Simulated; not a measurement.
# A thicker film of BaF2 (111) from two thinner ones

In a field along its normal an insulating film takes a dipole p. Written as a length, p/(ε₀AE), it should grow by 1 − 1/ε for each ångström added.

How it was computed: unnamed code, plane waves with PAW datasets (the program's set soft_2), PBEsol; fluorite films relaxed at a bulk in-plane lattice constant near the measured one, then held in weak fields of both signs with a dipole correction (A is the cell's area, E the outer field).

```
    run  distance between the outer atoms (Å)  p/(ε₀AE) (Å)
2 units                                 5.001         4.187
3 units                                 8.518         6.234
5 units                                15.540             ?
```

**Question.** What value belongs in the row marked “?”, and how far can the other rows tell?

Two rows fix a line: slope = (6.234 − 4.187) / (8.518 − 5.001) = 0.5820, intercept 1.2765. That slope means ε = 1/(1 − 0.5820) = 2.39. At 15.540 it gives 0.5820 × 15.540 + 1.2765 = 10.321 Å, beyond the rows fitted. Rounding of the rows alone allows about ±0.004 Å there; two rows can't show whether the line holds.

The run itself gives 10.344 Å: a miss of +0.023 Å, or 0.2 % of the value. The length is met to within 1 %, though ε is more sensitive than the length: the two thickest films give ε = 2.41.

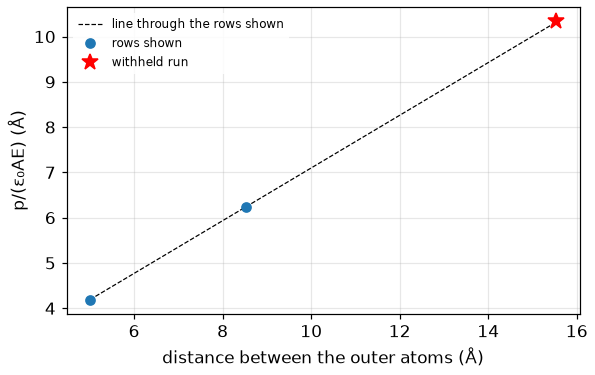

The fit and the withheld run.

Caveats: This is the electronic response alone. A unit is one step of the cut along the normal (a plane, a pair of planes or a cell), and the layers relax along it, away from their bulk spacing where the functional's lattice constant differs from the one held.

Measured cost of this study's runs, whether or not they are used above (PBEsol, BaF2, k-mesh 6×6×1, cutoff 420 eV), all on 4 threads of Arm Neoverse V2, shared host:

| run | atoms | runs | wall time |
| --- | --- | --- | --- |
| relaxation of atoms | 6 | 3 | 5.6 to 13 s each |
| SCF | 6 | 2 | 2.8 s each |
| relaxation of atoms | 9 | 3 | 11 to 24 s each |
| SCF | 9 | 2 | 4.9 to 5 s each |
| relaxation of atoms and DOS | 15 | 1 | 53 s |
| SCF | 15 | 2 | 12 s each |
| relaxation of atoms | 15 | 2 | 33 to 36 s each |

[Logs are printed without paths, hosts, clocks, repeated set-up lines and the standing remarks that a program may print on its own settings, such as how far it seeks lower states.]
